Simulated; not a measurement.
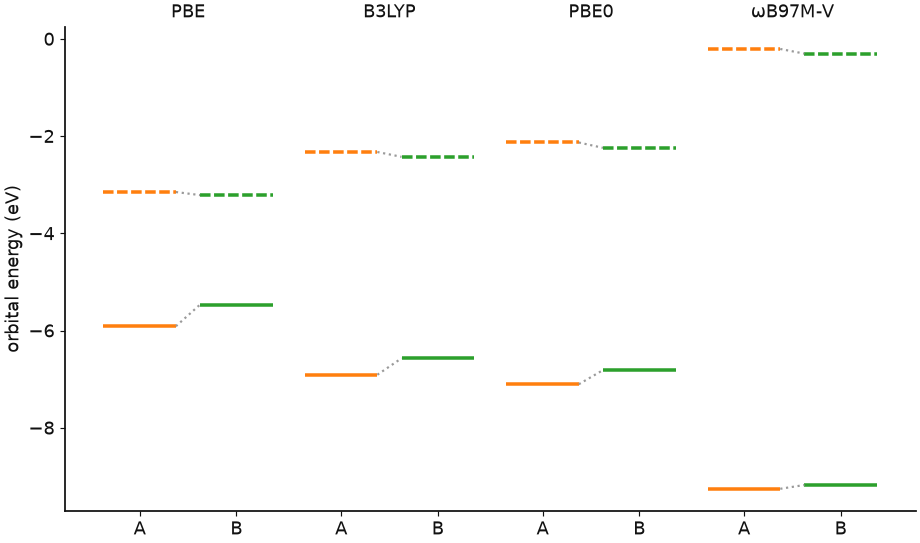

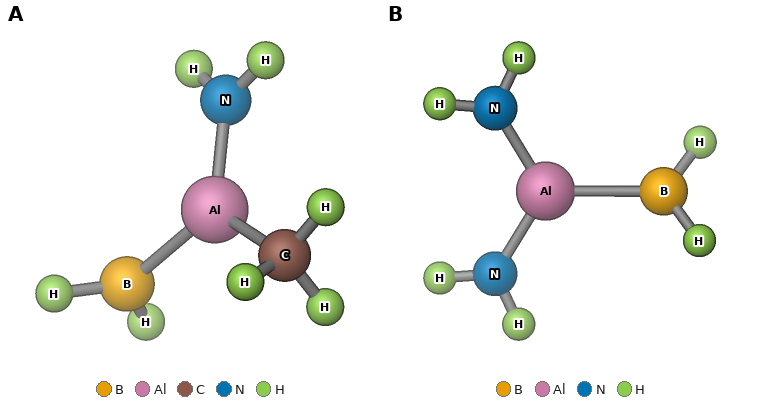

One change: A, CH₇AlBN (SMILES [BH2][Al]([CH3])[NH2]), becomes B, AlBN₂H₆ (SMILES [BH2][Al]([NH2])[NH2]). CH₃ on Al is replaced by NH₂. HOMO (solid) and LUMO (dashed) computed in def2-TZVPP at PBE0-D4/def2-TZVP geometries, both minima by their frequencies, gas phase.

Q: What does the change do to HOMO and LUMO?

A: PBE: the HOMO rises by 0.45 eV, the LUMO falls by 0.06 eV, and the separation goes from 2.76 to 2.25 eV. B3LYP: the HOMO rises by 0.34 eV, the LUMO falls by 0.10 eV, and the separation goes from 4.58 to 4.14 eV. PBE0: the HOMO rises by 0.29 eV, the LUMO falls by 0.11 eV, and the separation goes from 4.97 to 4.57 eV. ωB97M-V: the HOMO rises by 0.08 eV, the LUMO falls by 0.10 eV, and the separation goes from 9.05 to 8.87 eV.

Q: Do the functionals agree on the effect?

A: They agree on the direction for both levels; the HOMO shift lies between 0.08 and 0.45 eV and the LUMO shift between −0.11 and −0.06 eV, while the separations themselves differ by up to 6.6 eV between functionals.
